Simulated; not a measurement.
# Single-point calculation, with input and output: GdCu5

GdCu5 (6 atoms in the cell), computed with DFT, PBE, plane waves, PAW, spin-polarised.

The structure was built on a prototype by a generator; it need not be a known phase. Figures and captions count atoms from 1; the log counts them from 0 in places.

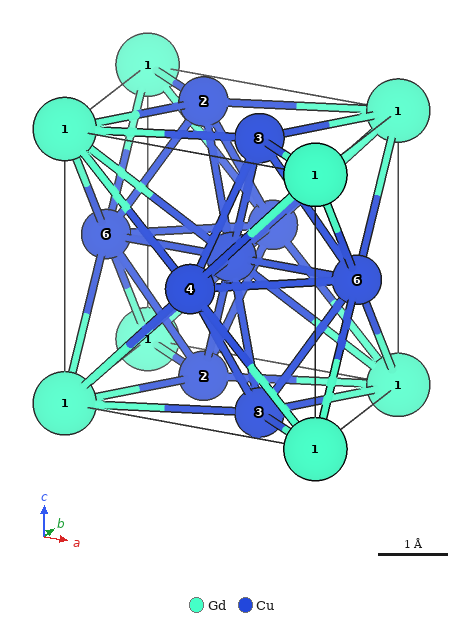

Figure 1. The input geometry (ball-and-stick view of the cell of the calculation, seen slightly off an axis; atoms are numbered from 1 in the order of the input). An atom can appear more than once, as a periodic image.

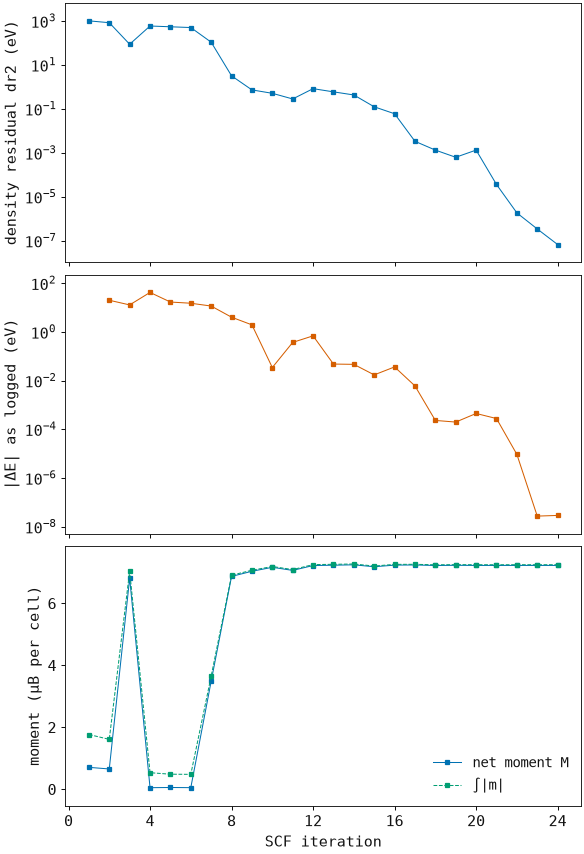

Figure 2. Convergence of the self-consistent field: density residual dr2, size of the energy change and magnetic moment against the SCF iteration. The residual falls unevenly and jumps up by a factor of two or more 3 times on the way down. The net moment goes from 0.7 to 7.2 μB per cell, with excursions between 0.0 and 7.2 on the way.

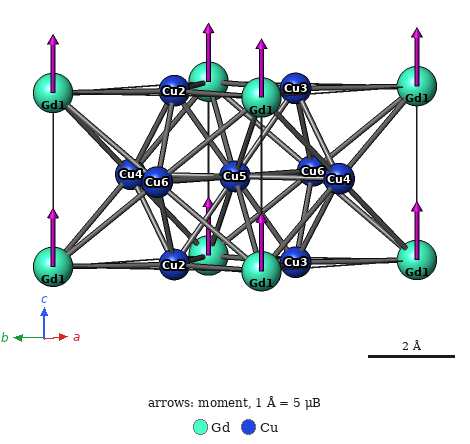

Figure 3. Magnetic moments of the sites as pink arrows (ball-and-stick view of the cell of the calculation, seen at an oblique angle; atoms are numbered from 1 in the order of the input); small moments hardly show. The run is collinear, so the axis drawn is arbitrary. Site moments: Gd1 (6.96 μB). They are counted near the atoms and needn't add up to the moment of the cell.

The input that produced these results follows, with the program's output.

### Input file
```yaml
crystal:
  lattice:
    - [5.0807332968, 0.0, 0.0]
    - [-2.5403666484, 4.4000441049, 0.0]
    - [0.0, 0.0, 4.0885023426]
  atoms:
    - { symbol: Gd, position: [0.0, 0.0, 0.0], spin: 7.68 }
    - { symbol: Cu, position: [0.3333333333, 0.6666666667, 0.0] }
    - { symbol: Cu, position: [0.6666666667, 0.3333333333, 0.0] }
    - { symbol: Cu, position: [0.5, 0.0, 0.5] }
    - { symbol: Cu, position: [0.5, 0.5, 0.5] }
    - { symbol: Cu, position: [0.0, 0.5, 0.5] }
basis:
  ecutwfc: 420
kpoints:
  mp_grid: { grid: [9, 9, 8] }
hamiltonian:
  xc: pbe
scf:
  occupations: { method: gaussian, width: 0.05 }
  lower_state_search: "off"
  mixing: { algorithm: msr1, beta: 0.5 }
output:
  forces: true
  eigenvalues: true
  stress: true
magnetization:
  spin_polarized: true
```

Launch command:
```bash
dft run input.yaml --threads 8 --pin off --max-ram 14336MiB --backend cpu --events-out ev --progress --plain --runs-dir out
```

### The program's output
```
Engine: dft, aarch64-unknown-linux-gnu
Pseudopotentials: kind: paw
Pseudopotential: Gd, paw, valence charge 18, recommended cutoff 420 eV (normal), Gd.paw
Pseudopotential: Cu, paw, valence charge 19, recommended cutoff 420 eV (normal), Cu.paw
Functional definition: PBE
  parameter kappa = 0.804
  parameter beta = 0.06672455060314922
  exchange = pbe_x(kappa = kappa, mu = beta*pi^2/3)
  correlation = pbe_c(beta = beta)
Crystal: 6 atoms, lattice volume = 91.400 Å³
Basis set: ecut = 420 eV, 1807 PW (Γ), exchange–correlation on 72×72×60 points (8 copies of the dense FFT grid, shifted against one another)
Bands: 73, of which v1, the nominal top of the filled ones, is band 57 counted from 1 (56 counted from 0)
Symmetry: 24 space group operations
Space group: P6/mmm (ITA 191), of the structure as read, at distance tolerance 4.5e-5 Å
Magnetic group: BNS 191.233 (UNI 1463), of the structure as read, at distance tolerance 4.5e-5 Å
k-points: 60 of 648
Non-local potential: Gd, projectors of the file, l = 0: 3, l = 1: 2, l = 2: 2, l = 3: 3
Non-local potential: Cu, projectors of the file, l = 0: 3, l = 1: 2, l = 2: 3, l = 3: 1
PAW form: soft (Blöchl's): semilocal exchange-correlation on the pseudo side does not see the compensation charge
PAW one-centre angular grid: Gd, 590 points (default); XC on 64 Gauss nodes
PAW one-centre angular grid: Cu, 590 points (default); XC on 64 Gauss nodes
Initial density: superposition of atomic densities (chi_scale 0.1, normalization cell, long waves kept (reshape's long-wave potential 0.00 eV rms))
Starting moments: Σ|m| = 7.68 μB on 1 of 6 sites
Initial wavefunctions: pseudopotential atomic-orbital guess
Functional: x = pbe(κ = 0.804, μ = 0.2195149727645171), c = pbe(β = 0.06672455060314922)
SCF iter   1: F=—  HF=-42498.310042 eV  |F-HF|=—  |Δ(HF+E_count)|=         —  Δρ=6.29e-1 (↑4.17e-1 ↓6.29e-1)  dr2=1.01e3  dr2_m=3.06e1  M=0.703 μB ∫|m|=1.763 μB  β_m=0.02  ethr=3.10e-3  ⟨swp⟩=5.6  Hψ=27158  notcnv=0  defer=45
Mixer restart at iter 1: flushing history
preconditioner: auto → Kerker (q_TF=auto, 2.826 Å⁻¹)  [metal: Δε(μ)=0.002 eV  Ē_g=8.324 eV  σ=0.050 eV  W_gap=0.02  n_scr=26 (ndim 8)  ℏωp=32.7 eV  f_vac=0.000  D(μ)=14.32/eV (n_scr^D=240)]
spin=Collinear: Kerker preconditioning applied to the charge; magnetization (m = ρ↑ − ρ↓) channel mixes plain (no charge-response kernel on spin).
SCF iter   2: F=—  HF=-42478.399013 eV  |F-HF|=—  |Δ(HF+E_count)|=    1.99e1  Δρ=5.77e-1 (↑3.68e-1 ↓5.77e-1)  dr2=8.33e2  dr2_m=2.81e1  M=0.651 μB ∫|m|=1.606 μB  β_m=0.03  ethr=3.10e-3  ⟨swp⟩=2.1  Hψ=14344  notcnv=0  defer=930
Mixer restart at iter 2: flushing history
SCF iter   3: F=—  HF=-42465.582980 eV  |F-HF|=—  |Δ(HF+E_count)|=    1.28e1  Δρ=2.04e-1 (↑2.04e-1 ↓1.97e-1)  dr2=8.72e1  dr2_m=1.07e1  M=6.805 μB ∫|m|=7.034 μB  β_m=1.00  ethr=3.10e-3  ⟨swp⟩=3.0  Hψ=15261  notcnv=0  defer=953
SCF iter   4: F=—  HF=-42507.303826 eV  |F-HF|=—  |Δ(HF+E_count)|=    4.17e1  Δρ=6.10e-1 (↑1.63e-1 ↓6.10e-1)  dr2=5.89e2  dr2_m=5.03e1  M=0.047 μB ∫|m|=0.530 μB  β_m=0.02  ethr=3.10e-3  ⟨swp⟩=4.0  Hψ=25913  notcnv=0  defer=815
Mixer restart at iter 4: flushing history
SCF iter   5: F=—  HF=-42490.543134 eV  |F-HF|=—  |Δ(HF+E_count)|=    1.68e1  Δρ=5.87e-1 (↑1.48e-1 ↓5.87e-1)  dr2=5.43e2  dr2_m=4.72e1  M=0.053 μB ∫|m|=0.482 μB  β_m=0.02  ethr=3.10e-3  ⟨swp⟩=2.0  Hψ=15142  notcnv=0  defer=940
Mixer restart at iter 5: flushing history
SCF iter   6: F=—  HF=-42475.553101 eV  |F-HF|=—  |Δ(HF+E_count)|=    1.50e1  Δρ=5.64e-1 (↑1.34e-1 ↓5.64e-1)  dr2=5.01e2  dr2_m=4.39e1  M=0.048 μB ∫|m|=0.477 μB  β_m=0.02  ethr=3.10e-3  ⟨swp⟩=2.0  Hψ=14621  notcnv=0  defer=981
Mixer restart at iter 6: flushing history
SCF iter   7: F=—  HF=-42464.042524 eV  |F-HF|=—  |Δ(HF+E_count)|=    1.15e1  Δρ=2.27e-1 (↑1.02e-1 ↓2.27e-1)  dr2=1.08e2  dr2_m=3.69e0  M=3.483 μB ∫|m|=3.647 μB  β_m=0.05  ethr=3.10e-3  ⟨swp⟩=2.4  Hψ=13589  notcnv=0  defer=1001
Mixer restart at iter 7: flushing history
SCF iter   8: F=—  HF=-42460.034050 eV  |F-HF|=—  |Δ(HF+E_count)|=    4.01e0  Δρ=1.01e-1 (↑1.01e-1 ↓9.37e-2)  dr2=3.18e0  dr2_m=5.95e0  M=6.865 μB ∫|m|=6.903 μB  β_m=0.47  ethr=3.10e-3  ⟨swp⟩=2.9  Hψ=14104  notcnv=0  defer=1005
Mixer restart at iter 8: flushing history
SCF iter   9: F=—  HF=-42458.093938 eV  |F-HF|=—  |Δ(HF+E_count)|=    1.94e0  Δρ=5.55e-2 (↑5.03e-2 ↓5.55e-2)  dr2=7.29e-1  dr2_m=2.21e0  M=7.030 μB ∫|m|=7.063 μB  β_m=0.31  ethr=2.81e-3  ⟨swp⟩=3.4  Hψ=16755  notcnv=0  defer=830
Mixer restart at iter 9: flushing history
SCF iter  10: F=—  HF=-42458.128256 eV  |F-HF|=—  |Δ(HF+E_count)|=   3.43e-2  Δρ=4.92e-2 (↑3.57e-2 ↓4.92e-2)  dr2=5.10e-1  dr2_m=1.41e0  M=7.158 μB ∫|m|=7.184 μB  β_m=1.00  ethr=6.46e-4  ⟨swp⟩=2.0  Hψ=10661  notcnv=0  defer=906
SCF iter  11: F=—  HF=-42458.497023 eV  |F-HF|=—  |Δ(HF+E_count)|=   3.69e-1  Δρ=7.91e-3 (↑6.88e-3 ↓7.91e-3)  dr2=2.82e-1  dr2_m=1.91e-3  M=7.059 μB ∫|m|=7.085 μB  β_m=0.50  ethr=4.51e-4  ⟨swp⟩=2.8  Hψ=13763  notcnv=0  defer=909
SCF iter  12: F=—  HF=-42459.182933 eV  |F-HF|=—  |Δ(HF+E_count)|=   6.86e-1  Δρ=2.38e-2 (↑1.61e-2 ↓2.38e-2)  dr2=8.30e-1  dr2_m=8.96e-2  M=7.215 μB ∫|m|=7.245 μB  β_m=1.00  ethr=2.49e-4  ⟨swp⟩=3.0  Hψ=14829  notcnv=0  defer=910
SCF iter  13: F=—  HF=-42459.230549 eV  |F-HF|=—  |Δ(HF+E_count)|=   4.76e-2  Δρ=1.46e-2 (↑1.43e-2 ↓1.46e-2)  dr2=5.94e-1  dr2_m=8.77e-5  M=7.226 μB ∫|m|=7.255 μB  β_m=1.00  ethr=2.49e-4  ⟨swp⟩=2.1  Hψ=10720  notcnv=0  defer=906
SCF iter  14: F=—  HF=-42459.276818 eV  |F-HF|=—  |Δ(HF+E_count)|=   4.63e-2  Δρ=1.18e-2 (↑1.18e-2 ↓1.15e-2)  dr2=4.29e-1  dr2_m=7.17e-5  M=7.239 μB ∫|m|=7.265 μB  β_m=0.50  ethr=2.49e-4  ⟨swp⟩=2.4  Hψ=9291  notcnv=0  defer=906
Mixer restart at iter 14: flushing history
spin-set hold released at iteration 14 (site moments contracting): the magnetisation degrees of freedom join the quasi-Newton model from the next iteration; the mixer history was flushed
SCF iter  15: F=—  HF=-42459.259679 eV  |F-HF|=—  |Δ(HF+E_count)|=   1.71e-2  Δρ=9.51e-3 (↑6.10e-3 ↓9.51e-3)  dr2=1.24e-1  dr2_m=8.91e-3  M=7.176 μB ∫|m|=7.199 μB  β_m=0.42  ethr=2.49e-4  ⟨swp⟩=3.5  Hψ=14283  notcnv=0  defer=906
SCF iter  16: F=—  HF=-42459.223385 eV  |F-HF|=—  |Δ(HF+E_count)|=   3.63e-2  Δρ=4.07e-3 (↑4.07e-3 ↓4.03e-3)  dr2=5.99e-2  dr2_m=6.37e-5  M=7.229 μB ∫|m|=7.253 μB  β_m=0.51  ethr=1.10e-4  ⟨swp⟩=2.5  Hψ=15348  notcnv=0  defer=917
SCF iter  17: F=—  HF=-42459.217373 eV  |F-HF|=—  |Δ(HF+E_count)|=   6.01e-3  Δρ=1.39e-3 (↑1.23e-3 ↓1.39e-3)  dr2=3.34e-3  dr2_m=2.84e-4  M=7.234 μB ∫|m|=7.255 μB  β_m=0.45  ethr=5.30e-5  ⟨swp⟩=2.1  Hψ=12493  notcnv=0  defer=917
SCF iter  18: F=—  HF=-42459.217143 eV  |F-HF|=—  |Δ(HF+E_count)|=   2.30e-4  Δρ=1.33e-3 (↑6.56e-4 ↓1.33e-3)  dr2=1.33e-3  dr2_m=4.09e-4  M=7.217 μB ∫|m|=7.239 μB  β_m=0.49  ethr=2.95e-6  ⟨swp⟩=2.0  Hψ=13857  notcnv=0  defer=917
SCF iter  19: F=—  HF=-42459.217339 eV  |F-HF|=—  |Δ(HF+E_count)|=   1.97e-4  Δρ=8.37e-4 (↑4.28e-4 ↓8.37e-4)  dr2=6.27e-4  dr2_m=1.55e-4  M=7.223 μB ∫|m|=7.244 μB  β_m=0.69  ethr=1.18e-6  ⟨swp⟩=2.0  Hψ=12251  notcnv=0  defer=917
SCF iter  20: F=—  HF=-42459.217783 eV  |F-HF|=—  |Δ(HF+E_count)|=   4.44e-4  Δρ=7.77e-4 (↑7.37e-4 ↓7.77e-4)  dr2=1.33e-3  dr2_m=2.21e-6  M=7.219 μB ∫|m|=7.242 μB  β_m=0.51  ethr=5.55e-7  ⟨swp⟩=2.0  Hψ=15169  notcnv=0  defer=917
SCF iter  21: F=—  HF=-42459.217508 eV  |F-HF|=—  |Δ(HF+E_count)|=   2.75e-4  Δρ=1.20e-4 (↑8.87e-5 ↓1.20e-4)  dr2=3.63e-5  dr2_m=3.63e-7  M=7.219 μB ∫|m|=7.241 μB  β_m=0.67  ethr=5.55e-7  ⟨swp⟩=2.0  Hψ=14729  notcnv=0  defer=917
SCF iter  22: F=—  HF=-42459.217498 eV  |F-HF|=—  |Δ(HF+E_count)|=   9.28e-6  Δρ=3.05e-5 (↑2.16e-5 ↓3.05e-5)  dr2=1.85e-6  dr2_m=9.72e-8  M=7.219 μB ∫|m|=7.242 μB  β_m=0.83  ethr=3.21e-8  ⟨swp⟩=2.2  Hψ=11366  notcnv=0  defer=917
SCF iter  23: F=—  HF=-42459.217498 eV  |F-HF|=—  |Δ(HF+E_count)|=   2.70e-8  Δρ=1.16e-5 (↑6.74e-6 ↓1.16e-5)  dr2=3.43e-7  dr2_m=1.41e-8  M=7.219 μB ∫|m|=7.242 μB  β_m=0.92  ethr=1.64e-9  ⟨swp⟩=2.0  Hψ=13060  notcnv=0  defer=917
SCF iter  24: F=-42459.217498 eV  HF=-42459.217498 eV  |F-HF|=7.12e-8  |Δ(HF+E_count)|=   2.88e-8  Δρ=4.74e-6 (↑4.12e-6 ↓4.74e-6)  dr2=6.71e-8  dr2_m=5.32e-10  M=7.219 μB ∫|m|=7.242 μB  ethr=8.85e-11  ⟨swp⟩=9.7  Hψ=41260  notcnv=0
SCF 1 converged in 24 iterations: F = -42459.217498 eV  dr2 = 6.71e-8
  greatest PAW one-centre occupation: 1.000 electrons in one spin orbital (limit 2), on the Cu atom at site 5 (counted from 0), in its partial waves of l = 0
SCF converged after 24 iterations
Magnetization: 7.2191 μB (60.1095 up, 52.8905 down)
Absolute magnetization: 7.2469 μB (∫|ρ↑−ρ↓|, with the PAW one-centre terms)
Spin contamination: 0.0260 ħ² per cell (⟨S²⟩ above its minimum at these occupations)
Per-site moments (μB) at R_I (Å): [(6.961477566208591, 1.2100121288450607), (0.009201027196626604, 1.0378386125332812), (0.009201027196625461, 1.037838612533281), (0.015045183047734055, 1.0378386125332812), (0.015045183047733562, 1.0378386125332815), (0.015045183047733293, 1.037838612533281)]
Free energy (F): -42459.217498 eV
Harris-Foulkes:  -42459.217498 eV  (|F-HF|=7.12e-8)
Internal energy: -42459.212082 eV  (E = F + TS)
E sigma→0 (E₀):  -42459.214790 eV
Entropy (-TS):   -0.005416 eV (-0.903 meV/atom)
Fermi energy:    15.338128 eV
--- Per-component energies (eV) ---
  E_band       = -1925.768184
  E_kinetic    = 1900.981682
  E_local      = -24888.419107  (includes V_loc(G=0)·N_el)
  E_nonlocal   = 2228.197327
  E_hartree    = 11006.428702
  E_xc         = -681.440832
  E_vxc        = -831.193592  (∫ρ·V_xc dr)
  E_paw        = -14755.759875  (= ΣΔE_a)
  E_vpaw       = -2348.236583  (= ΣTr[D̂ρ^β])
  E_aug_tail   = 0.001416  (compensation charges beyond the density's cutoff)
  E_ewald      = -17269.201393
  E_smearing   = -0.005416  (= −TS)
  E_closure    = -0.000000  (closes the sum)
  Σ components = -42459.217498   (vs F -42459.217498, Δ=0.00e0)
--- Forces (eV/Å), atoms counted from 1 ---
  atom   1  Gd     0.00000000    -0.00000000     0.00000000
  atom   2  Cu    -0.00000000     0.00000000     0.00000000
  atom   3  Cu     0.00000000     0.00000000     0.00000000
  atom   4  Cu     0.00000000     0.00000000     0.00000000
  atom   5  Cu     0.00000000     0.00000000     0.00000000
  atom   6  Cu    -0.00000000     0.00000000     0.00000000
  max |Σ_I F_I| component: 9.25e-18 eV/Å
--- Stress (GPa, compression-positive) ---
       -0.000256       0.000000       0.000000
        0.000000      -0.000256       0.000000
        0.000000       0.000000       0.000133
  P = ⅓ Tr σ = -0.0001 GPa (-0.001 kbar)
--- Band table (eV; the first three rows and the last of 120) ---
  k-point 0 ↑: bands = ["-97.5120", "-97.5108", "-97.3795", "-97.3724", "-97.3724", "-54.8982", "-54.8799", "-54.8761", "-54.8761", "-54.8712", "-54.8712", "-54.7805", "-54.7655", "-54.7655", "-54.7360", "-54.7360", "-54.7310", "-54.7267", "-54.7023", "-54.7023", "-29.8353", "-7.2522", "-7.2522", "-7.2458", "6.9477", "10.4824", "10.6435", "10.6435", "10.6568", "10.6658", "10.6658", "10.6762", "10.7447", "11.1506", "11.1506", "11.2703", "11.3066", "11.3066", "11.4515", "11.5536", "11.5536", "11.6885", "12.0887", "12.0887", "12.2990", "12.2990", "12.6468", "12.6905", "12.6905", "12.9415", "12.9422", "12.9422", "13.0011", "13.0011", "13.6418", "13.6418", "13.6828", "14.9203", "15.1944", "15.1944", "15.8594", "15.9675", "16.8214", "16.8214", "18.4288", "18.4288", "20.9690", "21.8447", "21.8447", "24.1052", "24.1052", "24.2599", "24.6517"]
  k-point 1 ↑: bands = ["-97.5119", "-97.5108", "-97.3795", "-97.3724", "-97.3724", "-54.8959", "-54.8825", "-54.8769", "-54.8769", "-54.8709", "-54.8709", "-54.7779", "-54.7657", "-54.7657", "-54.7351", "-54.7351", "-54.7310", "-54.7290", "-54.7025", "-54.7025", "-29.8347", "-7.2630", "-7.2507", "-7.2507", "7.1076", "10.4898", "10.6388", "10.6388", "10.6467", "10.6467", "10.6544", "10.6636", "10.7438", "11.1463", "11.1540", "11.1540", "11.3206", "11.3508", "11.3508", "11.5851", "11.5851", "12.0970", "12.1439", "12.1439", "12.2323", "12.2323", "12.5969", "12.7829", "12.7829", "12.9393", "12.9539", "12.9539", "13.0240", "13.0240", "13.5299", "13.5299", "13.6828", "14.7279", "14.9394", "15.1355", "15.1355", "16.4074", "16.4074", "16.6992", "19.0128", "19.0128", "21.4969", "21.4969", "21.7126", "22.7165", "23.8006", "23.8006", "24.3605"]
  k-point 2 ↑: bands = ["-97.5118", "-97.5108", "-97.3797", "-97.3724", "-97.3724", "-54.8902", "-54.8882", "-54.8791", "-54.8791", "-54.8701", "-54.8701", "-54.7722", "-54.7660", "-54.7660", "-54.7349", "-54.7329", "-54.7329", "-54.7310", "-54.7029", "-54.7029", "-29.8334", "-7.3040", "-7.2471", "-7.2471", "7.5741", "10.4388", "10.5824", "10.5824", "10.6073", "10.6526", "10.6549", "10.6549", "10.7416", "10.8990", "11.1516", "11.1516", "11.4289", "11.4723", "11.4723", "11.6836", "11.6836", "12.1370", "12.1370", "12.2249", "12.2249", "12.4637", "12.6357", "12.9340", "12.9387", "12.9387", "12.9938", "12.9938", "13.1377", "13.1377", "13.2553", "13.2553", "13.4104", "13.6829", "14.9535", "14.9535", "15.0011", "15.8099", "15.8099", "17.4998", "20.0945", "20.0945", "20.7348", "20.7348", "21.0550", "22.7630", "23.5236", "23.5236", "24.9770"]
  k-point 59 ↓: bands = ["-97.5006", "-97.5006", "-97.3577", "-97.3577", "-97.3540", "-54.8739", "-54.8729", "-54.8729", "-54.8672", "-54.8672", "-54.8601", "-54.7409", "-54.7348", "-54.7348", "-54.7190", "-54.7190", "-54.7143", "-54.7143", "-54.7124", "-54.6936", "-26.7517", "-5.1307", "-5.0238", "-5.0238", "10.3132", "10.3132", "10.6913", "10.6913", "11.1687", "11.2905", "11.6770", "11.7066", "11.7066", "11.7903", "11.7903", "12.1773", "12.1773", "12.2741", "12.3543", "12.3543", "12.6447", "12.6894", "12.8290", "12.8290", "12.8346", "12.9237", "12.9696", "12.9696", "13.2506", "13.4078", "13.4078", "14.2024", "14.2024", "14.9283", "15.5241", "15.8431", "15.8852", "15.8852", "15.9193", "15.9193", "15.9517", "16.0907", "18.7199", "18.7199", "18.7744", "18.7744", "20.7103", "23.0070", "23.8834", "23.9542", "23.9542", "25.4903", "25.4903"]
```

### Results in brief

| quantity | value |
| --- | --- |
| outcome | converged |
| space group (tolerance 0.01 Å) | P6/mmm (191) |
| electrons treated | 113 |
| free energy | −42459.2175 eV |
| Fermi energy | 15.338 eV |
| gap on the k-point mesh | none (metallic) |
| net moment of the cell | 7.22 μB |
| integrated absolute moment | 7.25 μB |
| pressure | 0.00 GPa |
| largest force (length of the vector) | under 0.001 eV/Å |
| hardware | 8 threads of Arm Neoverse V2, 24 GiB of memory available, shared host |
| wall time | 15 s (CPU time 1.9 min) |
| peak memory | 0.95 GiB |

### Remarks

Settings chosen away from the usual ones: scf.mixing.algorithm set to msr1; scf.mixing.beta set to 0.5.
